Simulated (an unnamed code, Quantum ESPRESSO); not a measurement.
# Mode couplings of Be (P6_3/mmc) in a second program

Wanted: phonons, linewidths and couplings of Be (P6_3/mmc) from a second program. The first relaxation steps of the session are not shown, so no cell shown is the starting entry, unless a step says so.

Method: DFT PBE, scalar-relativistic, plane waves, PAW, in the first sound run; inputs show where later runs differ, in the unnamed code and Quantum ESPRESSO 7.5.

### Step 1. The cell after earlier relaxation steps

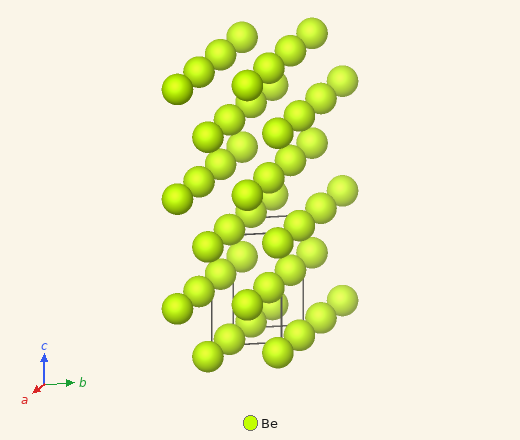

The starting structure, seen slightly off an axis (beryllium green). 4×2×3 cells are drawn.

### Step 2. Tight relaxation

Phonons are second derivatives about the minimum, so the remaining forces must be small: the thresholds are tightened. Earlier relaxation steps are not shown.

Input file input.yaml:

```yaml
crystal:
  lattice:
    - [2.258964438, 0.0, 0.0]
    - [-1.129482219, 1.9563205895, 0.0]
    - [0.0, 0.0, 3.5758249225]
  atoms:
    - { symbol: Be, position: [0.3333333333, 0.6666666667, 0.25] }
    - { symbol: Be, position: [0.6666666667, 0.3333333333, 0.75] }
kpoints:
  mp_grid: { grid: [15, 15, 8] }
hamiltonian:
  xc: pbe
scf:
  occupations: { method: methfessel_paxton, width: 0.2 }
output:
  forces: true
  stress: true
  eigenvalues: true
relax:
  adjacent_minimum: "off"
  f_tol: 0.001
  max_steps: 60
  cell: { stress_tol: 0.01 }
```

Command:

```bash
> dft run input.yaml --threads 4 --pin off --max-ram 8192MiB --backend cpu --events-out ev --progress --plain --runs-dir out
```

Numbers of over 12 decimals in the logs are rounded to 6 here.

The log of the run:

```text
[the first part of the log is left out]
  E_hartree    = 0.080249
  E_xc         = -39.609766
  E_vxc        = -41.671357  (∫ρ·V_xc dr)
  E_paw        = -119.147938  (= ΣΔE_a)
  E_vpaw       = -2.852029  (= ΣTr[D̂ρ^β])
  E_aug_tail   = -0.000001  (compensation charges beyond the density's cutoff)
  E_ewald      = -83.512384
  E_smearing   = 0.000796  (= −TS)
  E_closure    = 0.000000  (closes the sum)
  Σ components = -185.526972   (vs F -185.526972, Δ=0.00e0)
--- Forces (eV/Å), atoms counted from 1 ---
  atom   1  Be    -0.00000000     0.00000000     0.00000000
  atom   2  Be    -0.00000000    -0.00000000    -0.00000000
  max |Σ_I F_I| component: 1.48e-16 eV/Å
--- Stress (GPa, compression-positive) ---
       -0.007922       0.000000       0.000000
        0.000000      -0.007922      -0.000000
        0.000000      -0.000000      -0.006291
  P = ⅓ Tr σ = -0.0074 GPa (-0.074 kbar)
--- Band table (eV; the first three rows and the last of 135) ---
  k-point 0: bands = ["-3.2199", "3.6389", "9.1542", "24.2405", "24.2405", "27.0654"]
  k-point 1: bands = ["-3.0853", "2.9025", "10.2040", "24.3620", "24.3620", "27.0189"]
  k-point 2: bands = ["-2.6817", "1.5007", "12.5378", "24.7124", "24.7124", "25.3355"]
  k-point 134: bands = ["7.0282", "7.0282", "8.5023", "8.5023", "14.4588", "14.4588"]
--- Relaxed structure (2 steps of the walk, 2 accepted, 1 SCFs on fresh bases) ---
  F+E_penalty+E_count = -185.52697234 eV   max|allowed force component| = 3.978e-16 eV/Å   (the final SCF, on the basis selected at the relaxed cell)
  cell:  # Å, volume = 15.8013 Å³
    - [2.258834, 0.0, 0]
    - [-1.129417, 1.956207, 0]
    - [0, 0, 3.575962]
  atoms:
    - { symbol: Be, position: [0.333333, 0.666667, 0.25] }
    - { symbol: Be, position: [0.666667, 0.333333, 0.750000] }
```

The job ended after 0.94 s (4 threads of Arm Neoverse V2, shared host; peak memory 0.27 GiB).

Little changed from the start: no atom moved by 0.005 Å and no cell edge by 0.1 %.

This step gave:

```
pressure          : -0.007378 GPa
volume per atom   : 7.901 Å³
metallic on mesh  : yes
gap on the k-mesh : 0 eV
```

The largest force is now zero by symmetry and the largest stress component 0.0079 GPa.

### Step 3. Ground state with pw.x

ph.x needs a tightly converged ground state on the same k mesh; the cell is that of the step before.

This step: DFT PBE, scalar-relativistic, plane waves, GBRV ultrasoft pseudopotentials (Quantum ESPRESSO 7.5).

Input file pw.in:

```
&control
   calculation = 'scf'
   prefix = 'x'
   outdir = './tmp'
   pseudo_dir = './pseudo'
   tprnfor = .true.
   tstress = .true.
/
&system
   ibrav = 4
   celldm(1) = 4.26857693
   celldm(3) = 1.58310102
   nat = 2
   ntyp = 1
   ecutwfc = 52.0
   ecutrho = 416.0
   occupations = 'smearing'
   smearing = 'fd'
   degauss = 0.00734986
   nbnd = 13
/
&electrons
   conv_thr = 1.0d-11
   mixing_beta = 0.5
/
ATOMIC_SPECIES
 Be      9.0122  Be.upf
ATOMIC_POSITIONS crystal
 Be     0.333333333   0.666666667   0.250000000
 Be     0.666666667   0.333333333   0.750000000
K_POINTS automatic
 15 15 8 0 0 0
```

Command:

```bash
> OMP_NUM_THREADS=1 mpirun -n 4 pw.x -nk 4 -in pw.in > pw.x.log
```

The log of the run:

```text
Program PWSCF v.7.5

     This program is part of the open-source Quantum ESPRESSO suite
     for quantum simulation of materials; please cite
         "P. Giannozzi et al., J. Phys.:Condens. Matter 21 395502 (2009);
         "P. Giannozzi et al., J. Phys.:Condens. Matter 29 465901 (2017);
         "P. Giannozzi et al., J. Chem. Phys. 152 154105 (2020);
     in publications or presentations arising from this work. More details at

     G-vector sticks info
     --------------------
     sticks:   dense  smooth     PW     G-vecs:    dense   smooth      PW
     Sum         511     253     85                15289     5431    1085

     Using Slab Decomposition

     bravais-lattice index     =            4
     lattice parameter (alat)  =       4.2686  a.u.
     unit-cell volume          =     106.6323 (a.u.)^3
     number of atoms/cell      =            2
     number of atomic types    =            1
     number of electrons       =         8.00
     number of Kohn-Sham states=           13
     kinetic-energy cutoff     =      52.0000  Ry
     charge density cutoff     =     416.0000  Ry
     scf convergence threshold =      1.0E-11
     mixing beta               =       0.5000
     number of iterations used =            8  plain     mixing
     Exchange-correlation=  SLA  PW   PBX  PBC
                           (   1   4   3   4   0   0   0)

     celldm(1)=   4.268577  celldm(2)=   0.000000  celldm(3)=   1.583101
     celldm(4)=   0.000000  celldm(5)=   0.000000  celldm(6)=   0.000000

     crystal axes: (cart. coord. in units of alat)
               a(1) = (   1.000000   0.000000   0.000000 )
               a(2) = (  -0.500000   0.866025   0.000000 )
               a(3) = (   0.000000   0.000000   1.583101 )

     reciprocal axes: (cart. coord. in units 2 pi/alat)
               b(1) = (  1.000000  0.577350 -0.000000 )
               b(2) = (  0.000000  1.154701  0.000000 )
               b(3) = (  0.000000 -0.000000  0.631672 )

     PseudoPot. # 1 for Be read from file:
     ./pseudo/Be.upf
     Pseudo is Ultrasoft, Zval =  4.0
     Using radial grid of  769 points,  6 beta functions with:
                l(1) =   0
                l(2) =   0
                l(3) =   0
                l(4) =   1
                l(5) =   1
                l(6) =   2
     Q(r) pseudized with 10 coefficients,  rinner =    1.000   1.000   1.000
                                                       1.000   1.000

     atomic species   valence    mass     pseudopotential
     Be                4.00     9.01220     Be( 1.00)

     24 Sym. Ops., with inversion, found (12 have fractional translation)

   Cartesian axes

     site n.     atom                  positions (alat units)
         1        Be     tau(   1) = (  -0.0000000   0.5773503   0.3957753  )
         2        Be     tau(   2) = (   0.5000000   0.2886751   1.1873258  )

     number of k points=   135  Fermi-Dirac smearing, width (Ry)=  0.0073

     Number of k-points >= 100: set verbosity='high' to print them.

     Dense  grid:    15289 G-vectors     FFT dimensions: (  27,  27,  48)

     Smooth grid:     5431 G-vectors     FFT dimensions: (  20,  20,  32)

     Initial potential from superposition of free atoms

     starting charge       7.9997, renormalised to       8.0000
     Starting wfcs are   10 randomized atomic wfcs +    3 random wfcs

     Self-consistent Calculation

     iteration #  1     ecut=    52.00 Ry     beta= 0.50
     Davidson diagonalization with overlap
     ethr =  1.00E-02,  avg # of iterations =  5.1

     Threshold (ethr) on eigenvalues was too large:
     Diagonalizing with lowered threshold

     Davidson diagonalization with overlap
     ethr =  2.71E-05,  avg # of iterations =  4.2

     total energy              =     -56.49313041 Ry
     estimated scf accuracy    <       0.00215485 Ry

     iteration #  2     ecut=    52.00 Ry     beta= 0.50
     Davidson diagonalization with overlap
     ethr =  2.69E-05,  avg # of iterations =  1.1

     total energy              =     -56.49307009 Ry
     estimated scf accuracy    <       0.00047319 Ry

     iteration #  3     ecut=    52.00 Ry     beta= 0.50
     Davidson diagonalization with overlap
     ethr =  5.91E-06,  avg # of iterations =  1.1

     total energy              =     -56.49308022 Ry
     estimated scf accuracy    <       0.00000035 Ry

     iteration #  4     ecut=    52.00 Ry     beta= 0.50
     Davidson diagonalization with overlap
     ethr =  4.43E-09,  avg # of iterations =  2.8

     total energy              =     -56.49308047 Ry
     estimated scf accuracy    <          4.0E-09 Ry

     iteration #  5     ecut=    52.00 Ry     beta= 0.50
     Davidson diagonalization with overlap
     ethr =  4.96E-11,  avg # of iterations =  2.7

     total energy              =     -56.49308047 Ry
     estimated scf accuracy    <          9.7E-11 Ry

     iteration #  6     ecut=    52.00 Ry     beta= 0.50
     Davidson diagonalization with overlap
     ethr =  1.21E-12,  avg # of iterations =  1.7

     End of self-consistent calculation

     Number of k-points >= 100: set verbosity='high' to print the bands.

     the Fermi energy is     9.0037 ev

!    total energy              =     -56.49308047 Ry
     estimated scf accuracy    <          6.6E-12 Ry
     smearing contrib. (-TS)   =      -0.00031321 Ry
     internal energy E=F+TS    =     -56.49276726 Ry

     The total energy is F=E-TS. E is the sum of the following terms:
     one-electron contribution =     -30.94092653 Ry
     hartree contribution      =       9.20729864 Ry
     xc contribution           =     -10.20695139 Ry
     ewald contribution        =     -24.55218798 Ry

     convergence has been achieved in   6 iterations

     Forces acting on atoms (cartesian axes, Ry/au):

     atom    1 type  1   force =     0.00000000    0.00000000    0.00000000
     atom    2 type  1   force =     0.00000000    0.00000000    0.00000000

     Total force =     0.000000     Total SCF correction =     0.000000

     Computing stress (Cartesian axis) and pressure

          total   stress  (Ry/bohr**3)                   (kbar)     P=        5.92
   0.00005246  -0.00000000   0.00000000            7.72       -0.00        0.00
   0.00000000   0.00005246   0.00000000            0.00        7.72        0.00
   0.00000000   0.00000000   0.00001587            0.00        0.00        2.33

     Writing all to output data dir ./tmp/x.save/ :
     XML data file, charge density, pseudopotentials, collected wavefunctions

   JOB DONE.
```

Numbers from this step:

```
pressure : 0.5923 GPa
```

With these potentials, mesh and smearing the cell is at 0.59 GPa.

(Continued in part 2 of 5.)

[Logs are printed without paths, hosts, clocks, repeated set-up lines and the standing remarks that a program may print on its own settings, such as how far it seeks lower states.]

[Hosts, paths, dates, database ids (printed as entryN), source tags and the programs' standing remarks are cut or masked in the printed files.]
